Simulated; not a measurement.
Single-point calculation, with input and output: HfB2

The run: single-point calculation of HfB2 (slab, 15 atoms in the cell). Method and program: DFT PBE, spin-orbit coupling, plane waves, PAW.

The run did not end well. It belongs to a series of runs on one base structure; here: bands of the relaxed slab with spin-orbit coupling. Figures and captions count atoms from 1; the log counts them from 0 in places.

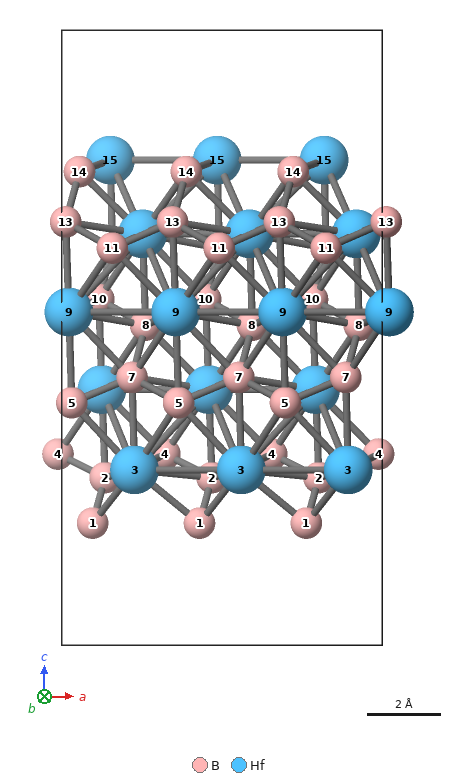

The input geometry (ball-and-stick view of the 3 × 1 repeat of the cell, with the vacuum cut short, along the b axis; atoms are numbered from 1 in the order of the input).

**The input**
```yaml
crystal:
  lattice:
    - [3.1451685393, 0.0, 0.0]
    - [-1.5725842696, 4.4247551571, 0.0]
    - [0.0, 0.0, 25.3749981906]
  atoms:
    - { symbol: B, position: [0.2906260562, 0.5811309263, 0.3044420358] }
    - { symbol: B, position: [0.4077404069, 0.8152927006, 0.3542226696] }
    - { symbol: Hf, position: [0.6825487446, 0.3647516549, 0.3626473755] }
    - { symbol: B, position: [0.9665737882, 0.9329567987, 0.379927597] }
    - { symbol: B, position: [0.0952936168, 0.1904944501, 0.4360521071] }
    - { symbol: Hf, position: [0.3772183543, 0.754388114, 0.4504199175] }
    - { symbol: B, position: [0.6593178092, 0.3185973104, 0.4636985502] }
    - { symbol: B, position: [0.7857035739, 0.571423811, 0.5208531563] }
    - { symbol: Hf, position: [0.0684675321, 0.136995877, 0.5352369007] }
    - { symbol: B, position: [0.348528478, 0.6971625539, 0.5489282372] }
    - { symbol: B, position: [0.4754065272, 0.9508893281, 0.6050742419] }
    - { symbol: Hf, position: [0.7586360744, 0.5170719096, 0.6206329019] }
    - { symbol: B, position: [0.0384126416, 0.0766628493, 0.6336859828] }
    - { symbol: B, position: [0.1674572812, 0.3355868276, 0.6886856273] }
    - { symbol: Hf, position: [0.456872083, 0.9142008233, 0.7012341525] }
basis:
  ecutwfc: 420
kpoints:
  mp_grid: { grid: [12, 8, 1] }
  band_path:
    path: [[0.5, 0, 0], [0, 0, 0], [0, 0.5, 0], [0.5, 0.5, 0], [0, 0, 0]]
    npoints: 12
hamiltonian:
  xc: pbe
scf:
  occupations: { method: gaussian, width: 0.1 }
  n_extra_bands: 72
output:
  forces: true
  eigenvalues: true
  populations: true
  fatbands: true
  write_density: true
  write_potential: true
  elf: true
  volumetric_format: npy
magnetization:
  noncollinear: true
  spin_orbit: true
efield:
  axis: 3
  dipole_correction: true
  ramp_width: 0.04
```

Launched with:
```bash
dft run input.yaml --threads 4 --pin off --max-ram 10240MiB --backend cpu --events-out ev --progress --plain --runs-dir out
```

**Log**
```
scf.n_extra_bands = 72 over 160 filled bands (N_el = 160.0): the run solves 232 bands
Engine: dft, aarch64-unknown-linux-gnu
Pseudopotentials: kind: paw_fr
Pseudopotential: B, paw_fr, valence charge 3, recommended cutoff 420 eV (normal), B.paw#standard-fr
Pseudopotential: Hf, paw_fr, valence charge 26, recommended cutoff 420 eV (normal), Hf.paw#standard-fr
Functional definition: PBE
  parameter kappa = 0.804
  parameter beta = 0.06672455060314922
  exchange = pbe_x(kappa = kappa, mu = beta*pi^2/3)
  correlation = pbe_c(beta = beta)
non-collinear run that drives no moment, with spin-orbit: no starting moment large enough to seed its density (crystal.atoms[].spin), no starting occupations that ask for one, no magnetisation constraint and no magnetic field, so the semilocal B_xc is pinned to zero
Crystal: 15 atoms, lattice volume = 353.134 Å³
Basis set: ecut = 420 eV, 6863 PW (Γ), exchange–correlation on 48×64×360 points (8 copies of the dense FFT grid, shifted against one another)
Bands: 232, of which v1, the nominal top of the filled ones, is band 160 counted from 1 (159 counted from 0)
Symmetry: 1 space group operations + 1 with time reversal
Space group: P1 (ITA 1), of the structure as read, at distance tolerance 7.1e-5 Å
k-points: 50 of 96 (time reversal used)
Projection manifold: j_resolved (fully-relativistic pseudo-atomic orbitals)
Non-local potential: B, projectors of the file, l = 0: 2, l = 1: 4, l = 2: 2
Non-local potential: Hf, projectors of the file, l = 0: 3, l = 1: 4, l = 2: 4, l = 3: 6
PAW form: soft (Blöchl's): semilocal exchange-correlation on the pseudo side does not see the compensation charge
PAW one-centre angular grid: B, 110 points (default); XC on 64 Gauss nodes
PAW one-centre angular grid: Hf, 590 points (default); XC on 64 Gauss nodes
Initial density: superposition of atomic densities (neutral atoms: chi_scale 0, normalization atom)
Initial wavefunctions: pseudopotential atomic-orbital guess
Functional: x = pbe(κ = 0.804, μ = 0.2195149727645171), c = pbe(β = 0.06672455060314922)
SCF iter   1: F=—  HF=-80276.480182 eV  |F-HF|=—  |Δ(HF+E_count)|=         —  Δρ=6.04e-2  dr2=4.80e1  dr2_m=0.00e0 (ungated)  ethr=3.10e-3  |M|=0.00e0 ∫|m|=0.00e0 μB  |m|>n=0.0e0 m-floor=0.0e0 τ_xc=0.0e0  β_m=1.00  p=0.000 e·Å  D=1.83e-9 V/Å  ΔV_dip=-0.00 eV  dr2_dipole=3.36e0  V_vac-E_F(+/−)=8.60/8.60 eV  ⟨swp⟩=7.2  Hψ=64314  notcnv=0  defer=1553
efield: sawtooth ramp at fractional position 0.9828 (placed from the atoms, in the widest stretch of the axis that holds none; the zero of the levels goes with the place), width 0.0400; the density the first Hamiltonian is built on has a dipole p = 0.000 e·Å; the dipole correction subtracts the counter field D = 1.83e-9 V/Å, which shifts the + side's vacuum level by -0.00 eV against the − side's; the planar-averaged density in the ramp window peaks in size at 3.5e-8 e/Å³
preconditioner: auto → LDOS  [metal: Δε(μ)=0.009 eV  Ē_g=16.267 eV  σ=0.100 eV  W_gap=0.05  n_scr=84 (ndim 8)  ℏωp=23.4 eV  f_vac=0.492  D(μ)=4.75/eV (n_scr^D=22)  β→1.0]
spin=Noncollinear: LDOS preconditioning applied to the charge; magnetization (m_x, m_y, m_z) channels mix plain (no charge-response kernel on spin).
SCF iter   2: F=—  HF=-80273.101396 eV  |F-HF|=—  |Δ(HF+E_count)|=    3.38e0  Δρ=5.37e-2  dr2=2.13e2  dr2_m=0.00e0 (ungated)  ethr=3.10e-3  |M|=0.00e0 ∫|m|=0.00e0 μB  |m|>n=0.0e0 m-floor=0.0e0 τ_xc=0.0e0  β_m=0.56  p=0.570 e·Å  D=2.92e-1 V/Å  ΔV_dip=-7.41 eV  dr2_dipole=1.95e2  V_vac-E_F(+/−)=-0.96/6.45 eV  ⟨swp⟩=5.0  Hψ=24833  notcnv=0  defer=3188  recentre
SCF iter   3: F=—  HF=-80267.383361 eV  |F-HF|=—  |Δ(HF+E_count)|=    5.72e0  Δρ=2.26e-2  dr2=1.35e1  dr2_m=0.00e0 (ungated)  ethr=3.10e-3  |M|=0.00e0 ∫|m|=0.00e0 μB  |m|>n=0.0e0 m-floor=0.0e0 τ_xc=0.0e0  β_m=0.84  p=0.093 e·Å  D=4.76e-2 V/Å  ΔV_dip=-1.21 eV  dr2_dipole=4.31e0  V_vac-E_F(+/−)=6.11/7.31 eV  ⟨swp⟩=4.0  Hψ=23245  notcnv=0  defer=3140
SCF iter   4: F=—  HF=-80265.910058 eV  |F-HF|=—  |Δ(HF+E_count)|=    1.47e0  Δρ=5.83e-3  dr2=2.08e0  dr2_m=0.00e0 (ungated)  ethr=3.10e-3  |M|=0.00e0 ∫|m|=0.00e0 μB  |m|>n=0.0e0 m-floor=0.0e0 τ_xc=0.0e0  β_m=0.74  p=-0.133 e·Å  D=-6.82e-2 V/Å  ΔV_dip=1.73 eV  dr2_dipole=1.96e0  V_vac-E_F(+/−)=7.65/5.97 eV  ⟨swp⟩=2.6  Hψ=15446  notcnv=0  defer=3233
SCF iter   5: F=—  HF=-80265.677552 eV  |F-HF|=—  |Δ(HF+E_count)|=   2.33e-1  Δρ=3.01e-3  dr2=9.19e-1  dr2_m=0.00e0 (ungated)  ethr=1.30e-3  |M|=0.00e0 ∫|m|=0.00e0 μB  |m|>n=0.0e0 m-floor=0.0e0 τ_xc=0.0e0  β_m=0.79  p=-0.035 e·Å  D=-1.77e-2 V/Å  ΔV_dip=0.45 eV  dr2_dipole=9.97e-1  V_vac-E_F(+/−)=6.26/5.84 eV  ⟨swp⟩=3.4  Hψ=15137  notcnv=0  defer=3231
SCF iter   6: F=—  HF=-80265.608492 eV  |F-HF|=—  |Δ(HF+E_count)|=   6.91e-2  Δρ=1.80e-3  dr2=3.70e-1  dr2_m=0.00e0 (ungated)  ethr=5.75e-4  |M|=0.00e0 ∫|m|=0.00e0 μB  |m|>n=0.0e0 m-floor=0.0e0 τ_xc=0.0e0  β_m=0.89  p=0.034 e·Å  D=1.74e-2 V/Å  ΔV_dip=-0.44 eV  dr2_dipole=4.40e-1  V_vac-E_F(+/−)=5.31/5.78 eV  ⟨swp⟩=2.7  Hψ=9943  notcnv=0  defer=3226
SCF iter   7: F=—  HF=-80265.576631 eV  |F-HF|=—  |Δ(HF+E_count)|=   3.19e-2  Δρ=1.57e-3  dr2=1.37e-1  dr2_m=0.00e0 (ungated)  ethr=2.31e-4  |M|=0.00e0 ∫|m|=0.00e0 μB  |m|>n=0.0e0 m-floor=0.0e0 τ_xc=0.0e0  β_m=0.83  p=0.205 e·Å  D=1.05e-1 V/Å  ΔV_dip=-2.67 eV  dr2_dipole=1.03e-1  V_vac-E_F(+/−)=3.15/5.82 eV  ⟨swp⟩=3.4  Hψ=11320  notcnv=0  defer=3227
SCF iter   8: F=—  HF=-80265.569400 eV  |F-HF|=—  |Δ(HF+E_count)|=   7.23e-3  Δρ=6.53e-4  dr2=3.57e-2  dr2_m=0.00e0 (ungated)  ethr=8.57e-5  |M|=0.00e0 ∫|m|=0.00e0 μB  |m|>n=0.0e0 m-floor=0.0e0 τ_xc=0.0e0  β_m=0.78  p=0.208 e·Å  D=1.06e-1 V/Å  ΔV_dip=-2.70 eV  dr2_dipole=2.95e-2  V_vac-E_F(+/−)=3.10/5.80 eV  ⟨swp⟩=2.0  Hψ=14030  notcnv=0  defer=3203
SCF iter   9: F=—  HF=-80265.567548 eV  |F-HF|=—  |Δ(HF+E_count)|=   1.85e-3  Δρ=2.05e-4  dr2=6.76e-4  dr2_m=0.00e0 (ungated)  ethr=2.23e-5  |M|=0.00e0 ∫|m|=0.00e0 μB  |m|>n=0.0e0 m-floor=0.0e0 τ_xc=0.0e0  β_m=0.76  p=0.204 e·Å  D=1.05e-1 V/Å  ΔV_dip=-2.66 eV  dr2_dipole=6.82e-4  V_vac-E_F(+/−)=3.14/5.79 eV  ⟨swp⟩=2.0  Hψ=10332  notcnv=0  defer=3203
SCF iter  10: F=—  HF=-80265.567693 eV  |F-HF|=—  |Δ(HF+E_count)|=   1.46e-4  Δρ=1.04e-4  dr2=6.17e-5  dr2_m=0.00e0 (ungated)  ethr=4.22e-7  |M|=0.00e0 ∫|m|=0.00e0 μB  |m|>n=0.0e0 m-floor=0.0e0 τ_xc=0.0e0  β_m=0.86  p=0.192 e·Å  D=9.84e-2 V/Å  ΔV_dip=-2.50 eV  dr2_dipole=5.80e-6  V_vac-E_F(+/−)=3.29/5.79 eV  ⟨swp⟩=3.2  Hψ=16756  notcnv=0  defer=3203
SCF iter  11: F=—  HF=-80265.567559 eV  |F-HF|=—  |Δ(HF+E_count)|=   1.35e-4  Δρ=7.39e-5  dr2=5.90e-5  dr2_m=0.00e0 (ungated)  ethr=3.86e-8  |M|=0.00e0 ∫|m|=0.00e0 μB  |m|>n=0.0e0 m-floor=0.0e0 τ_xc=0.0e0  β_m=0.86  p=0.190 e·Å  D=9.73e-2 V/Å  ΔV_dip=-2.47 eV  dr2_dipole=2.24e-5  V_vac-E_F(+/−)=3.32/5.79 eV  ⟨swp⟩=3.0  Hψ=21924  notcnv=0  defer=3200
SCF iter  12: F=—  HF=-80265.567554 eV  |F-HF|=—  |Δ(HF+E_count)|=   4.39e-6  Δρ=2.70e-5  dr2=6.11e-6  dr2_m=0.00e0 (ungated)  ethr=3.69e-8  |M|=0.00e0 ∫|m|=0.00e0 μB  |m|>n=0.0e0 m-floor=0.0e0 τ_xc=0.0e0  β_m=0.77  p=0.190 e·Å  D=9.74e-2 V/Å  ΔV_dip=-2.47 eV  dr2_dipole=2.42e-6  V_vac-E_F(+/−)=3.32/5.79 eV  ⟨swp⟩=2.0  Hψ=16019  notcnv=0  defer=3200
SCF iter  13: F=—  HF=-80265.567553 eV  |F-HF|=—  |Δ(HF+E_count)|=   1.08e-6  Δρ=9.39e-6  dr2=5.45e-7  dr2_m=0.00e0 (ungated)  ethr=3.82e-9  |M|=0.00e0 ∫|m|=0.00e0 μB  |m|>n=0.0e0 m-floor=0.0e0 τ_xc=0.0e0  β_m=0.71  p=0.190 e·Å  D=9.75e-2 V/Å  ΔV_dip=-2.47 eV  dr2_dipole=7.53e-9  V_vac-E_F(+/−)=3.32/5.79 eV  ⟨swp⟩=2.7  Hψ=18199  notcnv=0  defer=3200
SCF iter  14: F=—  HF=-80265.567553 eV  |F-HF|=—  |Δ(HF+E_count)|=   3.62e-8  Δρ=4.65e-6  dr2=3.11e-7  dr2_m=0.00e0 (ungated)  ethr=3.41e-10  |M|=0.00e0 ∫|m|=0.00e0 μB  |m|>n=0.0e0 m-floor=0.0e0 τ_xc=0.0e0  β_m=0.61  p=0.190 e·Å  D=9.74e-2 V/Å  ΔV_dip=-2.47 eV  dr2_dipole=7.03e-8  V_vac-E_F(+/−)=3.32/5.79 eV  ⟨swp⟩=2.9  Hψ=20213  notcnv=0  defer=3200
SCF iter  15: F=-80265.567553 eV  HF=-80265.567553 eV  |F-HF|=1.64e-9  |Δ(HF+E_count)|=   2.26e-8  Δρ=1.82e-6  dr2=2.25e-8  dr2_m=0.00e0 (ungated)  ethr=6.25e-11  |M|=0.00e0 ∫|m|=0.00e0 μB  |m|>n=0.0e0 m-floor=0.0e0 τ_xc=0.0e0  p=0.190 e·Å  D=9.74e-2 V/Å  ΔV_dip=-2.47 eV  dr2_dipole=6.13e-9  V_vac-E_F(+/−)=3.32/5.79 eV  ⟨swp⟩=26.4  Hψ=140680  notcnv=0
SCF 1 converged in 15 iterations: F = -80265.567553 eV  dr2 = 2.25e-8
  greatest PAW one-centre occupation: 0.998 electrons in one spin orbital (limit 2), on the Hf atom at site 2 (counted from 0), in its partial waves of l = 0
```

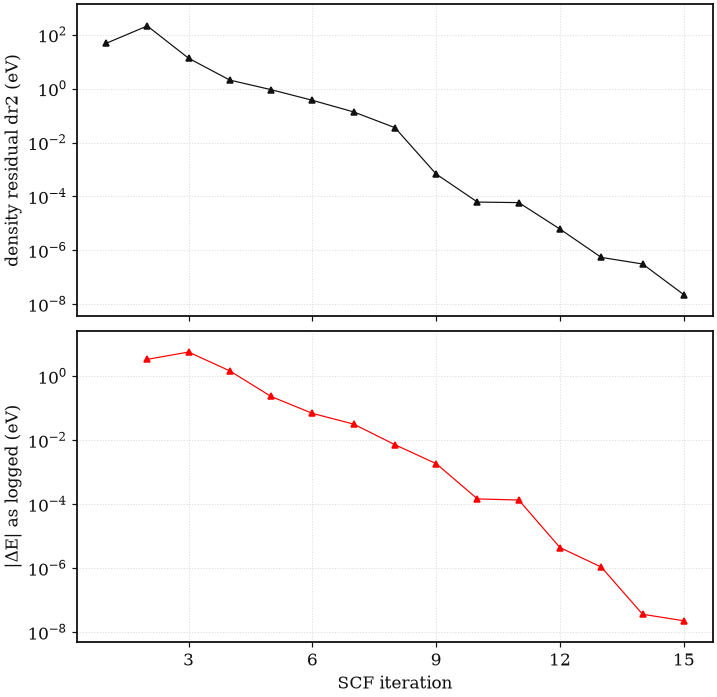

Convergence of the self-consistent field: density residual dr2 and size of the energy change against the SCF iteration. The run ended after 15 iterations.

```
NSCF: frozen V_eff on 49 k-points
```

**Outcome**

| quantity | value |
| --- | --- |
| outcome | stopped at the time limit |
| hardware | 4 threads of Arm Neoverse V1, 24 GiB of memory available, shared host |
| wall time | 23 min (CPU time 1.5 h) |
| peak memory | 9 GiB |

The run was cut off by its time limit, so the output is incomplete.
